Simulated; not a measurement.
# Electrostatic potential of 1T-VSTe under 2H-NbSe₂

1T-VSTe under 2H-NbSe₂ between vacuum on both sides (PBE-D3(BJ), 18 × 18 k-points in the plane). The curve is the electrostatic potential energy of an electron, averaged over planes parallel to the surface; zero is the Fermi level.

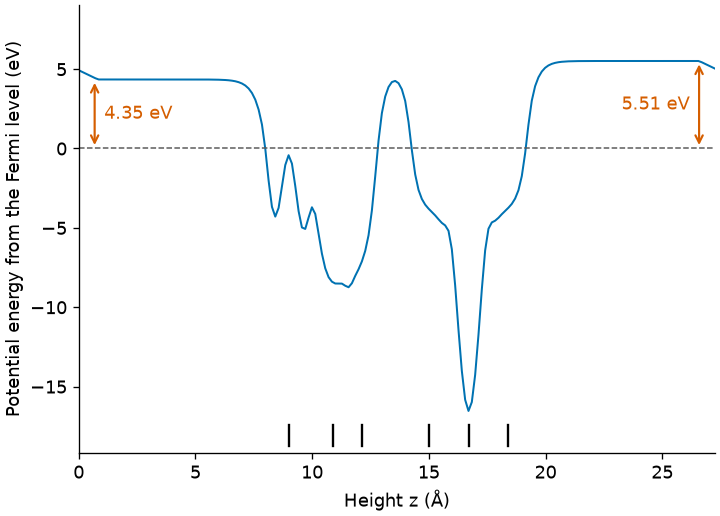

Away from the layers the potential is flat, and its height above the Fermi level is the work function: 5.51 eV on the upper face and 4.35 eV on the lower one. The difference of 1.16 eV is the step that the slab's dipole makes between its two sides. The kink at the cell's edge is the counter-step of the dipole correction. The ticks at the foot mark the six atomic layers, 9.4 Å from the first to the last. Near the atoms the curve depends on how their cores are smoothed; only its flat parts count here. Both sheets share one cell in the plane, so at least one of them is strained.

Unless a measurement is named, the values are calculated.

Cost of the run (SCF, bands and DOS, PBE-D3(BJ), spin-polarised, NbVTeSe2S, 6 atoms, k-mesh 18×18×1, cutoff 420 eV): 87 s of wall time on 4 threads of Intel Xeon Platinum 8375C at 2.90GHz (Ice Lake), shared host.
